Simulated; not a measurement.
# Layer-resolved density of states of 1T-SiSe₂ under 2H-TaSe₂

The density of states of 1T-SiSe₂ under 2H-TaSe₂, projected onto the atoms of each layer (PBE-D3(BJ), 18 × 18 k-points in the plane). Symbols along the top name the layers, the dashed line is the Fermi level. The brightest or darkest 1 % of values share one colour.

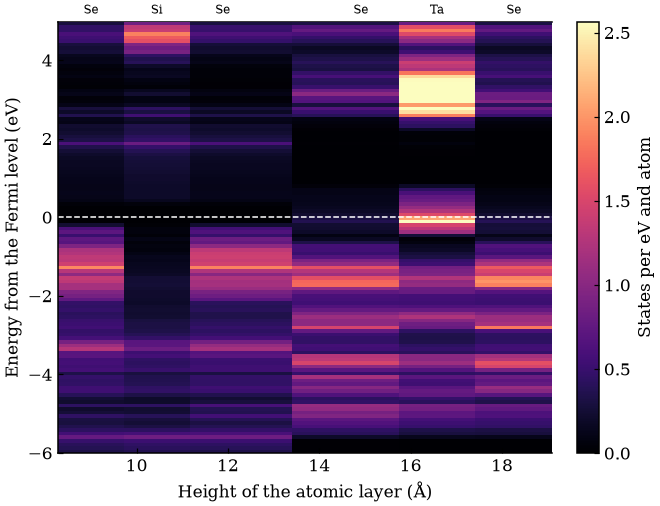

Within 1 eV of the Fermi level the Ta layer at 16.6 Å has the most states, 0.78 per eV and atom, and the Si layer at 10.4 Å the fewest, 0.09. Spin–orbit coupling is left out. Both sheets share one cell in the plane, so at least one of them is strained.

Unless a measurement is named, the values are calculated.

The run (SCF, bands and DOS, PBE-D3(BJ), TaSiSe4, 6 atoms, k-mesh 18×18×1, cutoff 420 eV) took 29 s on 4 threads of Intel Xeon Platinum 8375C at 2.90GHz (Ice Lake), shared host.
